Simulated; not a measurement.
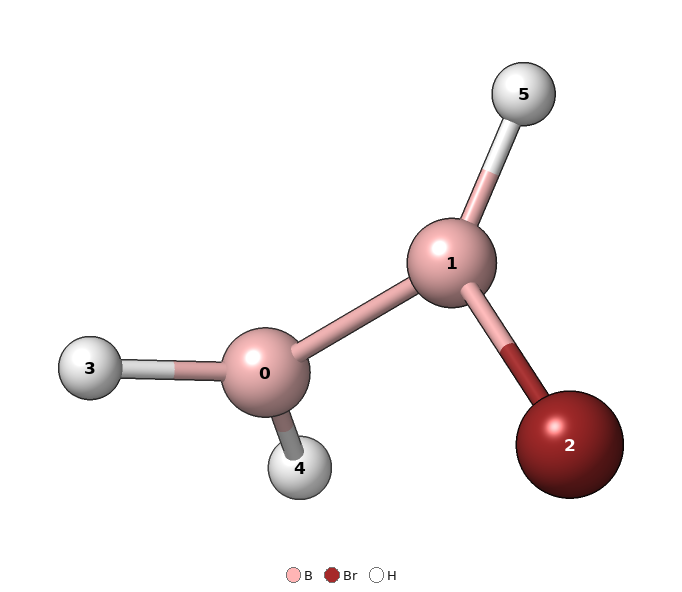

The structure as it stands in the input. Atoms are numbered from 0, in the order of the input.

The calculation was set up as follows.

```yaml
crystal:
  periodic: [false, false, false]
  atoms:
    - {symbol: B, position_ang: [-0.230910, 0.013016, -0.856388]}
    - {symbol: B, position_ang: [0.450480, -0.170063, 0.629577]}
    - {symbol: Br, position_ang: [-0.626529, 0.577187, 2.031034]}
    - {symbol: H, position_ang: [-0.033704, 0.991671, -1.518718]}
    - {symbol: H, position_ang: [-0.991889, -0.799072, -1.299978]}
    - {symbol: H, position_ang: [1.474651, -0.676738, 0.968272]}
basis:
  gaussian: {orbitals: "6-31G*"}
hamiltonian: {xc: {name: BLYP}, dispersion: d3bjatm}
md: {timestep: 0.5 fs, n_steps: 20, ensemble: nve, temperature: 300, initial_velocities: maxwell_boltzmann, seed: 977}
```

Command:

```sh
dft run in.yaml --threads 2 --pin off --events-out ev --progress --plain --max-ram 4352MiB
```

Result (its end):

```
mean field -71438.69952984 eV, -2625.3237848319 hartree, gradient 1.8e-5 eV, S^2 0.000000; 0 other end points of the search recorded, 0 dependent functions left out
the calculation of the forces begins
reference -71438.69981468 eV, -2625.3237952996 hartree; 24, 24 occupied and 47, 47 virtual orbitals, 772 factors
md step    19: t =     9.50 fs  T =   100.9 K  F+E_penalty+E_count = -71438.92180379 eV  E_kin = 0.052186 eV  conserved = -71438.86961782 eV  (28 SCF iters)
these checks for a lower state are left out or cut short: starts, cluster_reference, orbital_swaps, neighbouring_geometries, increment
772 factors; their error is unknown
mean field -71438.69297893 eV, -2625.3235440904 hartree, gradient 1.8e-5 eV, S^2 0.000000; 0 other end points of the search recorded, 0 dependent functions left out
the calculation of the forces begins
reference -71438.69326359 eV, -2625.3235545513 hartree; 24, 24 occupied and 47, 47 virtual orbitals, 772 factors
772 factors; their error is unknown
mean field -71438.69297893 eV, -2625.3235440904 hartree, gradient 1.8e-5 eV, S^2 0.000000; 1 other end points of the search recorded, 0 dependent functions left out
the calculation of the forces begins
reference -71438.69326359 eV, -2625.3235545513 hartree; 24, 24 occupied and 47, 47 virtual orbitals, 772 factors
md step    20: t =    10.00 fs  T =    88.5 K  F+E_penalty+E_count = -71438.91519412 eV  E_kin = 0.045775 eV  conserved = -71438.86941931 eV  (25 SCF iters)
Total energy: -71438.91547877 eV, -2625.3317208089 hartree
Atom 0 at    -0.227445    -0.026211    -0.900317 Å, force     1.352732     1.998079     1.228897 eV/Å
Atom 1 at     0.443819    -0.156584     0.626603 Å, force    -0.225122    -0.420893    -1.046342 eV/Å
Atom 2 at    -0.627094     0.578674     2.038806 Å, force    -0.263867     0.243412     0.433278 eV/Å
Atom 3 at     0.021291     1.032651    -1.469189 Å, force    -0.038898    -0.385051     0.006631 eV/Å
Atom 4 at    -0.971790    -0.708221    -1.403500 Å, force    -1.240478    -1.362997    -0.903919 eV/Å
Atom 5 at     1.478593    -0.650288     0.909175 Å, force     0.415633    -0.072549     0.281455 eV/Å
Dipole moment:     0.081604    -0.074476    -0.124782 e Å
```

Self-consistency was reached.

Time and hardware: the run behind this (6 atoms in its input) took 18 s (wall time) on 2 threads of Arm Neoverse V1. The host was shared, so the time is rough. The program was a development build.
